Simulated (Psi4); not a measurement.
Coordinates of C₃H₄F₂, SMILES C/C(F)=C\F (Å):

```xyz
9

C     -0.0858    -0.9165    -0.7156
C      0.4759     0.1914     0.1079
F      1.8276     0.3072     0.0658
C     -0.2018     1.0703     0.8724
F     -1.5477     1.0224     0.9679
H     -1.1881    -0.9412    -0.6265
H      0.3239    -1.8960    -0.3869
H      0.1861    -0.7868    -1.7854
H      0.2746     1.8705     1.4601
```

Unscaled harmonic wavenumbers and double-harmonic intensities, BP86/def2-SVP in Psi4 1.11, at a geometry relaxed at this level, isolated molecule. Lorentzian lines of 24 cm⁻¹ full width. Close modes add up in the curve.

### Predict the infrared spectrum.

The most intense lines lie at 1155.9 cm⁻¹ (139.8 km/mol), 1216.3 cm⁻¹ (134.7 km/mol) and 780.4 cm⁻¹ (29.7 km/mol). It has no imaginary mode, so it is a minimum.

| cm⁻¹ | km/mol |
| --- | --- |
| 175.1 | 0.0 |
| 231.6 | 4.6 |
| 320.5 | 5.0 |
| 406.7 | 6.4 |
| 430.5 | 4.9 |
| 561.2 | 1.0 |
| 780.4 | 29.7 |
| 837.0 | 4.4 |
| 971.4 | 10.4 |
| 1012.9 | 0.3 |
| 1155.9 | 139.8 |
| 1216.3 | 134.7 |
| 1288.7 | 3.0 |
| 1367.2 | 26.2 |
| 1397.4 | 9.4 |
| 1401.7 | 1.3 |
| 1730.5 | 2.8 |
| 2957.0 | 14.3 |
| 3027.2 | 7.2 |
| 3088.2 | 2.1 |
| 3136.8 | 5.9 |

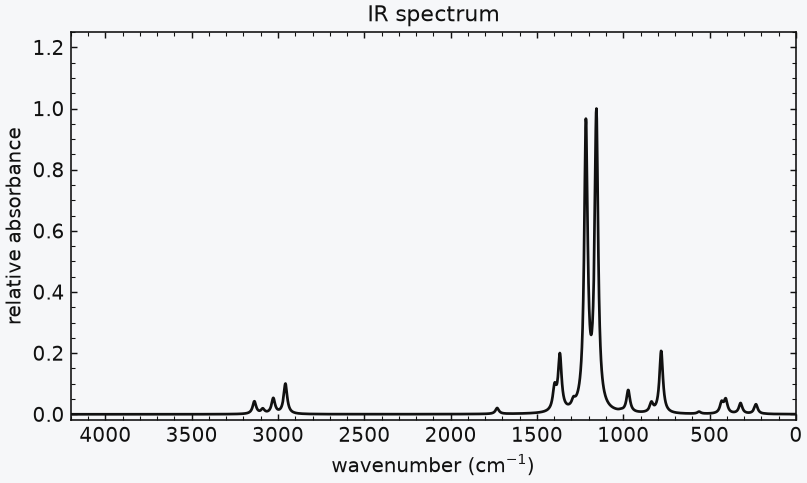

Note: double-zeta basis.

Timing: the Psi4 run behind this (9 atoms in its input) took 15 min of wall time on one thread of Intel Xeon at 2.5 GHz (Skylake/Cascade Lake). The host was shared with other jobs.
